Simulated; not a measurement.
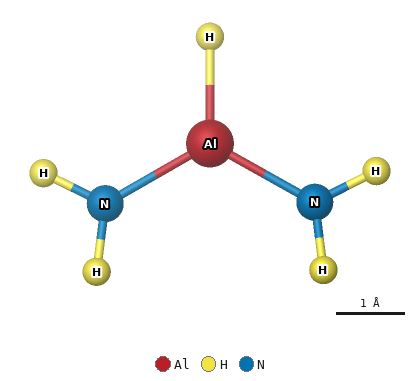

Figure 1. The structure as given in the input (ball-and-stick view, seen on its broad side). Sticks mark near contacts. Bond lengths as drawn: Al–H 1.59 Å, Al–N 1.79 Å and H–N 1.02 Å.

## Run report: AlN₂H₅, molecular dynamics (part 1 of 3)

System: AlN₂H₅.
Method: RKS PBE-D4/def2-SVP.

It belongs to a series of runs on one base structure; here: dynamics from the start.

The program's output:
```
Engine: dft, aarch64-unknown-linux-gnu
Functional definition: PBE
  parameter kappa = 0.804
  parameter beta = 0.06672455060314922
  exchange = pbe_x(kappa = kappa, mu = beta*pi^2/3)
  correlation = pbe_c(beta = beta)
827 factors; their error is unknown
mean field evaluation 1: about -9631.7107 eV, gradient 8.9e1 eV
mean field evaluation 2: about -9549.4229 eV, gradient 1.7e2 eV
mean field evaluation 4: about -9647.9547 eV, gradient 7.1e0 eV
mean field evaluation 8: about -9648.1712 eV, gradient 1.8e-1 eV
mean field evaluation 16: about -9648.1294 eV, gradient 3.0e-5 eV
mean field -9648.12940283 eV, -354.5622158170 hartree, gradient 3.0e-5 eV, S^2 0.000000; 0 other end points of the search recorded, 0 dependent functions left out
the calculation of the forces begins
reference -9648.12944141 eV, -354.5622172349 hartree; 16, 16 occupied and 55, 55 virtual orbitals, 827 factors
md step     0: t =     0.00 fs  T =  1312.5 K  F+E_penalty+E_count = -9648.23577454 eV  E_kin = 1.357230 eV  (26 SCF iters)
these checks for a lower state are left out or cut short: starts, cluster_reference, orbital_swaps, neighbouring_geometries, increment
827 factors; their error is unknown
mean field -9648.10607098 eV, -354.5613583875 hartree, gradient 2.2e-5 eV, S^2 0.000000; 0 other end points of the search recorded, 0 dependent functions left out
the calculation of the forces begins
reference -9648.10610976 eV, -354.5613598125 hartree; 16, 16 occupied and 55, 55 virtual orbitals, 827 factors
md step     1: t =     0.50 fs  T =  1150.6 K  F+E_penalty+E_count = -9648.21225620 eV  E_kin = 1.189805 eV  (28 SCF iters, 3 dispersion substeps)
[... from here on the SCF iterations and repeated set-up lines of each step are left out, up to the last step ...]
md step     2: t =     1.00 fs  T =  1089.8 K  F+E_penalty+E_count = -9648.15133823 eV  E_kin = 1.126940 eV  (28 SCF iters, 3 dispersion substeps)
md step     3: t =     1.50 fs  T =  1140.3 K  F+E_penalty+E_count = -9648.06382149 eV  E_kin = 1.179204 eV  (27 SCF iters, 3 dispersion substeps)
md step     4: t =     2.00 fs  T =  1151.0 K  F+E_penalty+E_count = -9647.95053539 eV  E_kin = 1.190268 eV  (28 SCF iters, 3 dispersion substeps)
md step     5: t =     2.50 fs  T =  1159.9 K  F+E_penalty+E_count = -9647.82206994 eV  E_kin = 1.199444 eV  (29 SCF iters, 3 dispersion substeps)
md step     6: t =     3.00 fs  T =  1196.7 K  F+E_penalty+E_count = -9647.69092484 eV  E_kin = 1.237459 eV  (29 SCF iters, 3 dispersion substeps)
md step     7: t =     3.50 fs  T =  1191.5 K  F+E_penalty+E_count = -9647.55916619 eV  E_kin = 1.232120 eV  (29 SCF iters, 3 dispersion substeps)
md step     8: t =     4.00 fs  T =  1104.3 K  F+E_penalty+E_count = -9647.44611991 eV  E_kin = 1.141978 eV  (29 SCF iters, 3 dispersion substeps)
md step     9: t =     4.50 fs  T =   866.4 K  F+E_penalty+E_count = -9647.36684104 eV  E_kin = 0.895961 eV  (29 SCF iters, 3 dispersion substeps)
md step    10: t =     5.00 fs  T =   961.6 K  F+E_penalty+E_count = -9647.34222056 eV  E_kin = 0.994344 eV  (28 SCF iters, 3 dispersion substeps)
md step    11: t =     5.50 fs  T =   827.3 K  F+E_penalty+E_count = -9647.36769194 eV  E_kin = 0.855464 eV  (29 SCF iters, 3 dispersion substeps)
md step    12: t =     6.00 fs  T =   888.8 K  F+E_penalty+E_count = -9647.42357246 eV  E_kin = 0.919140 eV  (29 SCF iters, 3 dispersion substeps)
md step    13: t =     6.50 fs  T =  1027.2 K  F+E_penalty+E_count = -9647.50211601 eV  E_kin = 1.062186 eV  (29 SCF iters, 3 dispersion substeps)
md step    14: t =     7.00 fs  T =  1248.6 K  F+E_penalty+E_count = -9647.56536310 eV  E_kin = 1.291190 eV  (29 SCF iters, 3 dispersion substeps)
md step    15: t =     7.50 fs  T =  1299.0 K  F+E_penalty+E_count = -9647.58695309 eV  E_kin = 1.343271 eV  (27 SCF iters, 3 dispersion substeps)
md step    16: t =     8.00 fs  T =  1451.4 K  F+E_penalty+E_count = -9647.55654897 eV  E_kin = 1.500877 eV  (27 SCF iters, 3 dispersion substeps)
md step    17: t =     8.50 fs  T =  1200.4 K  F+E_penalty+E_count = -9647.49885948 eV  E_kin = 1.241315 eV  (27 SCF iters, 3 dispersion substeps)
md step    18: t =     9.00 fs  T =  1053.7 K  F+E_penalty+E_count = -9647.47304538 eV  E_kin = 1.089627 eV  (27 SCF iters, 3 dispersion substeps)
md step    19: t =     9.50 fs  T =   849.0 K  F+E_penalty+E_count = -9647.47865899 eV  E_kin = 0.877904 eV  (27 SCF iters, 3 dispersion substeps)
md step    20: t =    10.00 fs  T =  1102.5 K  F+E_penalty+E_count = -9647.49969958 eV  E_kin = 1.140058 eV  (27 SCF iters, 3 dispersion substeps)
md step    21: t =    10.50 fs  T =  1064.9 K  F+E_penalty+E_count = -9647.51629009 eV  E_kin = 1.101211 eV  (28 SCF iters, 3 dispersion substeps)
md step    22: t =    11.00 fs  T =  1035.5 K  F+E_penalty+E_count = -9647.49846718 eV  E_kin = 1.070758 eV  (28 SCF iters, 3 dispersion substeps)
md step    23: t =    11.50 fs  T =   971.4 K  F+E_penalty+E_count = -9647.45148167 eV  E_kin = 1.004474 eV  (28 SCF iters, 3 dispersion substeps)
md step    24: t =    12.00 fs  T =   788.1 K  F+E_penalty+E_count = -9647.40895936 eV  E_kin = 0.814956 eV  (28 SCF iters, 3 dispersion substeps)
md step    25: t =    12.50 fs  T =   733.2 K  F+E_penalty+E_count = -9647.38575782 eV  E_kin = 0.758149 eV  (28 SCF iters, 3 dispersion substeps)
md step    26: t =    13.00 fs  T =   764.3 K  F+E_penalty+E_count = -9647.37485801 eV  E_kin = 0.790379 eV  (28 SCF iters, 3 dispersion substeps)
md step    27: t =    13.50 fs  T =   809.5 K  F+E_penalty+E_count = -9647.37707129 eV  E_kin = 0.837052 eV  (28 SCF iters, 3 dispersion substeps)
md step    28: t =    14.00 fs  T =  1035.0 K  F+E_penalty+E_count = -9647.37107879 eV  E_kin = 1.070230 eV  (28 SCF iters, 3 dispersion substeps)
md step    29: t =    14.50 fs  T =  1134.9 K  F+E_penalty+E_count = -9647.33903571 eV  E_kin = 1.173553 eV  (28 SCF iters, 3 dispersion substeps)
md step    30: t =    15.00 fs  T =  1006.8 K  F+E_penalty+E_count = -9647.27558441 eV  E_kin = 1.041105 eV  (28 SCF iters, 3 dispersion substeps)
md step    31: t =    15.50 fs  T =   947.5 K  F+E_penalty+E_count = -9647.18975967 eV  E_kin = 0.979780 eV  (28 SCF iters, 3 dispersion substeps)
md step    32: t =    16.00 fs  T =   588.1 K  F+E_penalty+E_count = -9647.12212323 eV  E_kin = 0.608113 eV  (28 SCF iters, 3 dispersion substeps)
md step    33: t =    16.50 fs  T =   577.9 K  F+E_penalty+E_count = -9647.11959547 eV  E_kin = 0.597553 eV  (28 SCF iters, 3 dispersion substeps)
md step    34: t =    17.00 fs  T =   491.3 K  F+E_penalty+E_count = -9647.16666672 eV  E_kin = 0.508057 eV  (27 SCF iters, 3 dispersion substeps)
md step    35: t =    17.50 fs  T =   564.0 K  F+E_penalty+E_count = -9647.22952027 eV  E_kin = 0.583209 eV  (28 SCF iters, 3 dispersion substeps)
md step    36: t =    18.00 fs  T =   634.4 K  F+E_penalty+E_count = -9647.27489486 eV  E_kin = 0.656039 eV  (28 SCF iters, 3 dispersion substeps)
md step    37: t =    18.50 fs  T =   733.6 K  F+E_penalty+E_count = -9647.29017114 eV  E_kin = 0.758592 eV  (28 SCF iters, 3 dispersion substeps)
md step    38: t =    19.00 fs  T =   665.2 K  F+E_penalty+E_count = -9647.27839804 eV  E_kin = 0.687901 eV  (26 SCF iters, 3 dispersion substeps)
md step    39: t =    19.50 fs  T =   740.1 K  F+E_penalty+E_count = -9647.22276052 eV  E_kin = 0.765368 eV  (28 SCF iters, 3 dispersion substeps)
md step    40: t =    20.00 fs  T =   574.8 K  F+E_penalty+E_count = -9647.13921290 eV  E_kin = 0.594355 eV  (28 SCF iters, 3 dispersion substeps)
md step    41: t =    20.50 fs  T =   634.3 K  F+E_penalty+E_count = -9647.08463833 eV  E_kin = 0.655870 eV  (28 SCF iters, 3 dispersion substeps)
md step    42: t =    21.00 fs  T =   697.2 K  F+E_penalty+E_count = -9647.09860960 eV  E_kin = 0.720929 eV  (28 SCF iters, 3 dispersion substeps)
md step    43: t =    21.50 fs  T =   860.0 K  F+E_penalty+E_count = -9647.19911533 eV  E_kin = 0.889311 eV  (28 SCF iters, 3 dispersion substeps)
md step    44: t =    22.00 fs  T =  1113.3 K  F+E_penalty+E_count = -9647.33890987 eV  E_kin = 1.151222 eV  (28 SCF iters, 3 dispersion substeps)
md step    45: t =    22.50 fs  T =  1214.2 K  F+E_penalty+E_count = -9647.45640809 eV  E_kin = 1.255530 eV  (28 SCF iters, 3 dispersion substeps)
md step    46: t =    23.00 fs  T =  1076.4 K  F+E_penalty+E_count = -9647.52166046 eV  E_kin = 1.113082 eV  (28 SCF iters, 3 dispersion substeps)
md step    47: t =    23.50 fs  T =  1070.3 K  F+E_penalty+E_count = -9647.54443755 eV  E_kin = 1.106780 eV  (28 SCF iters, 3 dispersion substeps)
md step    48: t =    24.00 fs  T =   958.6 K  F+E_penalty+E_count = -9647.55002588 eV  E_kin = 0.991235 eV  (28 SCF iters, 3 dispersion substeps)
md step    49: t =    24.50 fs  T =   991.6 K  F+E_penalty+E_count = -9647.53512727 eV  E_kin = 1.025368 eV  (28 SCF iters, 3 dispersion substeps)
md step    50: t =    25.00 fs  T =   941.1 K  F+E_penalty+E_count = -9647.50595725 eV  E_kin = 0.973208 eV  (28 SCF iters, 3 dispersion substeps)
md step    51: t =    25.50 fs  T =   957.4 K  F+E_penalty+E_count = -9647.49071230 eV  E_kin = 0.990044 eV  (28 SCF iters, 3 dispersion substeps)
md step    52: t =    26.00 fs  T =  1001.9 K  F+E_penalty+E_count = -9647.50521794 eV  E_kin = 1.036043 eV  (28 SCF iters, 3 dispersion substeps)
md step    53: t =    26.50 fs  T =  1259.5 K  F+E_penalty+E_count = -9647.55001958 eV  E_kin = 1.302399 eV  (28 SCF iters, 3 dispersion substeps)
md step    54: t =    27.00 fs  T =  1380.4 K  F+E_penalty+E_count = -9647.61070989 eV  E_kin = 1.427490 eV  (28 SCF iters, 3 dispersion substeps)
md step    55: t =    27.50 fs  T =  1397.8 K  F+E_penalty+E_count = -9647.65140206 eV  E_kin = 1.445474 eV  (28 SCF iters, 3 dispersion substeps)
md step    56: t =    28.00 fs  T =  1465.1 K  F+E_penalty+E_count = -9647.68634950 eV  E_kin = 1.515020 eV  (26 SCF iters, 3 dispersion substeps)
md step    57: t =    28.50 fs  T =  1639.0 K  F+E_penalty+E_count = -9647.74603192 eV  E_kin = 1.694863 eV  (27 SCF iters, 3 dispersion substeps)
md step    58: t =    29.00 fs  T =  1696.2 K  F+E_penalty+E_count = -9647.79434814 eV  E_kin = 1.754042 eV  (27 SCF iters, 3 dispersion substeps)
md step    59: t =    29.50 fs  T =  1568.0 K  F+E_penalty+E_count = -9647.79668647 eV  E_kin = 1.621401 eV  (28 SCF iters, 3 dispersion substeps)
md step    60: t =    30.00 fs  T =  1586.0 K  F+E_penalty+E_count = -9647.76454274 eV  E_kin = 1.640087 eV  (28 SCF iters, 3 dispersion substeps)
md step    61: t =    30.50 fs  T =  1838.1 K  F+E_penalty+E_count = -9647.71989552 eV  E_kin = 1.900730 eV  (26 SCF iters, 3 dispersion substeps)
md step    62: t =    31.00 fs  T =  1747.4 K  F+E_penalty+E_count = -9647.69142378 eV  E_kin = 1.806960 eV  (26 SCF iters, 3 dispersion substeps)
md step    63: t =    31.50 fs  T =  1732.6 K  F+E_penalty+E_count = -9647.71905825 eV  E_kin = 1.791651 eV  (28 SCF iters, 3 dispersion substeps)
md step    64: t =    32.00 fs  T =  1884.8 K  F+E_penalty+E_count = -9647.76618837 eV  E_kin = 1.948997 eV  (27 SCF iters, 3 dispersion substeps)
md step    65: t =    32.50 fs  T =  2008.6 K  F+E_penalty+E_count = -9647.76265936 eV  E_kin = 2.077018 eV  (28 SCF iters, 3 dispersion substeps)
md step    66: t =    33.00 fs  T =  2076.9 K  F+E_penalty+E_count = -9647.70425920 eV  E_kin = 2.147681 eV  (28 SCF iters, 3 dispersion substeps)
md step    67: t =    33.50 fs  T =  1976.4 K  F+E_penalty+E_count = -9647.60813376 eV  E_kin = 2.043798 eV  (29 SCF iters, 3 dispersion substeps)
md step    68: t =    34.00 fs  T =  1818.4 K  F+E_penalty+E_count = -9647.48073281 eV  E_kin = 1.880363 eV  (29 SCF iters, 3 dispersion substeps)
md step    69: t =    34.50 fs  T =  1728.1 K  F+E_penalty+E_count = -9647.37090892 eV  E_kin = 1.786979 eV  (28 SCF iters, 3 dispersion substeps)
md step    70: t =    35.00 fs  T =  1670.4 K  F+E_penalty+E_count = -9647.31766078 eV  E_kin = 1.727324 eV  (28 SCF iters, 3 dispersion substeps)
md step    71: t =    35.50 fs  T =  1614.7 K  F+E_penalty+E_count = -9647.32674613 eV  E_kin = 1.669732 eV  (28 SCF iters, 3 dispersion substeps)
md step    72: t =    36.00 fs  T =  1611.4 K  F+E_penalty+E_count = -9647.36440357 eV  E_kin = 1.666348 eV  (27 SCF iters, 3 dispersion substeps)
md step    73: t =    36.50 fs  T =  1425.7 K  F+E_penalty+E_count = -9647.40356171 eV  E_kin = 1.474330 eV  (27 SCF iters, 3 dispersion substeps)
md step    74: t =    37.00 fs  T =  1288.3 K  F+E_penalty+E_count = -9647.44605328 eV  E_kin = 1.332209 eV  (27 SCF iters, 3 dispersion substeps)
md step    75: t =    37.50 fs  T =  1249.3 K  F+E_penalty+E_count = -9647.50240168 eV  E_kin = 1.291827 eV  (27 SCF iters, 3 dispersion substeps)
md step    76: t =    38.00 fs  T =  1516.9 K  F+E_penalty+E_count = -9647.58256927 eV  E_kin = 1.568582 eV  (27 SCF iters, 3 dispersion substeps)
md step    77: t =    38.50 fs  T =  1455.2 K  F+E_penalty+E_count = -9647.63905796 eV  E_kin = 1.504762 eV  (26 SCF iters, 3 dispersion substeps)
md step    78: t =    39.00 fs  T =  1405.0 K  F+E_penalty+E_count = -9647.61898789 eV  E_kin = 1.452866 eV  (27 SCF iters, 3 dispersion substeps)
md step    79: t =    39.50 fs  T =  1479.4 K  F+E_penalty+E_count = -9647.51934343 eV  E_kin = 1.529793 eV  (28 SCF iters, 3 dispersion substeps)
md step    80: t =    40.00 fs  T =  1035.1 K  F+E_penalty+E_count = -9647.39759573 eV  E_kin = 1.070417 eV  (28 SCF iters, 3 dispersion substeps)
md step    81: t =    40.50 fs  T =   860.8 K  F+E_penalty+E_count = -9647.32619956 eV  E_kin = 0.890094 eV  (28 SCF iters, 3 dispersion substeps)
md step    82: t =    41.00 fs  T =   867.0 K  F+E_penalty+E_count = -9647.30558346 eV  E_kin = 0.896595 eV  (28 SCF iters, 3 dispersion substeps)
md step    83: t =    41.50 fs  T =  1073.3 K  F+E_penalty+E_count = -9647.32369611 eV  E_kin = 1.109873 eV  (28 SCF iters, 3 dispersion substeps)
md step    84: t =    42.00 fs  T =  1125.4 K  F+E_penalty+E_count = -9647.35707052 eV  E_kin = 1.163784 eV  (28 SCF iters, 3 dispersion substeps)
md step    85: t =    42.50 fs  T =  1211.2 K  F+E_penalty+E_count = -9647.39158128 eV  E_kin = 1.252454 eV  (28 SCF iters, 3 dispersion substeps)
md step    86: t =    43.00 fs  T =  1361.1 K  F+E_penalty+E_count = -9647.42117555 eV  E_kin = 1.407475 eV  (28 SCF iters, 3 dispersion substeps)
md step    87: t =    43.50 fs  T =  1217.8 K  F+E_penalty+E_count = -9647.42522425 eV  E_kin = 1.259276 eV  (28 SCF iters, 3 dispersion substeps)
md step    88: t =    44.00 fs  T =  1244.1 K  F+E_penalty+E_count = -9647.39534627 eV  E_kin = 1.286527 eV  (28 SCF iters, 3 dispersion substeps)
md step    89: t =    44.50 fs  T =  1252.3 K  F+E_penalty+E_count = -9647.34826756 eV  E_kin = 1.294965 eV  (28 SCF iters, 3 dispersion substeps)
md step    90: t =    45.00 fs  T =  1117.5 K  F+E_penalty+E_count = -9647.30393358 eV  E_kin = 1.155594 eV  (27 SCF iters, 3 dispersion substeps)
md step    91: t =    45.50 fs  T =  1086.7 K  F+E_penalty+E_count = -9647.26431629 eV  E_kin = 1.123778 eV  (27 SCF iters, 3 dispersion substeps)
md step    92: t =    46.00 fs  T =  1008.9 K  F+E_penalty+E_count = -9647.23813423 eV  E_kin = 1.043306 eV  (27 SCF iters, 3 dispersion substeps)
md step    93: t =    46.50 fs  T =  1201.5 K  F+E_penalty+E_count = -9647.23565979 eV  E_kin = 1.242441 eV  (27 SCF iters, 3 dispersion substeps)
md step    94: t =    47.00 fs  T =  1041.3 K  F+E_penalty+E_count = -9647.25817247 eV  E_kin = 1.076833 eV  (27 SCF iters, 3 dispersion substeps)
md step    95: t =    47.50 fs  T =  1089.7 K  F+E_penalty+E_count = -9647.30767314 eV  E_kin = 1.126835 eV  (27 SCF iters, 3 dispersion substeps)
md step    96: t =    48.00 fs  T =  1354.9 K  F+E_penalty+E_count = -9647.35131767 eV  E_kin = 1.401044 eV  (26 SCF iters, 3 dispersion substeps)
md step    97: t =    48.50 fs  T =  1324.7 K  F+E_penalty+E_count = -9647.34507500 eV  E_kin = 1.369880 eV  (27 SCF iters, 3 dispersion substeps)
md step    98: t =    49.00 fs  T =  1283.9 K  F+E_penalty+E_count = -9647.29292020 eV  E_kin = 1.327652 eV  (27 SCF iters, 3 dispersion substeps)
md step    99: t =    49.50 fs  T =  1305.9 K  F+E_penalty+E_count = -9647.21261868 eV  E_kin = 1.350447 eV  (27 SCF iters, 3 dispersion substeps)
md step   100: t =    50.00 fs  T =  1144.1 K  F+E_penalty+E_count = -9647.11593873 eV  E_kin = 1.183099 eV  (27 SCF iters, 3 dispersion substeps)
md step   101: t =    50.50 fs  T =  1042.1 K  F+E_penalty+E_count = -9647.03647133 eV  E_kin = 1.077605 eV  (28 SCF iters, 3 dispersion substeps)
md step   102: t =    51.00 fs  T =   926.0 K  F+E_penalty+E_count = -9647.02127625 eV  E_kin = 0.957519 eV  (28 SCF iters, 3 dispersion substeps)
md step   103: t =    51.50 fs  T =   948.3 K  F+E_penalty+E_count = -9647.05769485 eV  E_kin = 0.980641 eV  (28 SCF iters, 3 dispersion substeps)
md step   104: t =    52.00 fs  T =  1103.0 K  F+E_penalty+E_count = -9647.12267943 eV  E_kin = 1.140579 eV  (28 SCF iters, 3 dispersion substeps)
md step   105: t =    52.50 fs  T =  1343.7 K  F+E_penalty+E_count = -9647.17355113 eV  E_kin = 1.389497 eV  (28 SCF iters, 3 dispersion substeps)
md step   106: t =    53.00 fs  T =  1162.7 K  F+E_penalty+E_count = -9647.17576260 eV  E_kin = 1.202299 eV  (28 SCF iters, 3 dispersion substeps)
md step   107: t =    53.50 fs  T =  1100.2 K  F+E_penalty+E_count = -9647.15540057 eV  E_kin = 1.137684 eV  (28 SCF iters, 3 dispersion substeps)
md step   108: t =    54.00 fs  T =   902.8 K  F+E_penalty+E_count = -9647.13596446 eV  E_kin = 0.933608 eV  (28 SCF iters, 3 dispersion substeps)
md step   109: t =    54.50 fs  T =   840.9 K  F+E_penalty+E_count = -9647.12691561 eV  E_kin = 0.869571 eV  (28 SCF iters, 3 dispersion substeps)
md step   110: t =    55.00 fs  T =   707.7 K  F+E_penalty+E_count = -9647.14797769 eV  E_kin = 0.731822 eV  (29 SCF iters, 3 dispersion substeps)
md step   111: t =    55.50 fs  T =   715.0 K  F+E_penalty+E_count = -9647.18741809 eV  E_kin = 0.739352 eV  (29 SCF iters, 3 dispersion substeps)
md step   112: t =    56.00 fs  T =   778.9 K  F+E_penalty+E_count = -9647.21938149 eV  E_kin = 0.805478 eV  (28 SCF iters, 3 dispersion substeps)
md step   113: t =    56.50 fs  T =   762.0 K  F+E_penalty+E_count = -9647.24854123 eV  E_kin = 0.787964 eV  (28 SCF iters, 3 dispersion substeps)
md step   114: t =    57.00 fs  T =   832.9 K  F+E_penalty+E_count = -9647.27670863 eV  E_kin = 0.861254 eV  (28 SCF iters, 3 dispersion substeps)
md step   115: t =    57.50 fs  T =  1085.8 K  F+E_penalty+E_count = -9647.30206328 eV  E_kin = 1.122817 eV  (26 SCF iters, 3 dispersion substeps)
```

The PBE-D4/def2-SVP dynamics run behind this (8 atoms in its input) took 6.6 min (wall time) on one thread of Arm Neoverse V2, with a peak memory of 0.12 GiB. Command: `dft run input.yaml --threads 1 --pin off --max-ram 2048MiB --backend cpu --events-out ev --progress --plain --runs-dir out`. The host was shared with other jobs. The program was a development build.
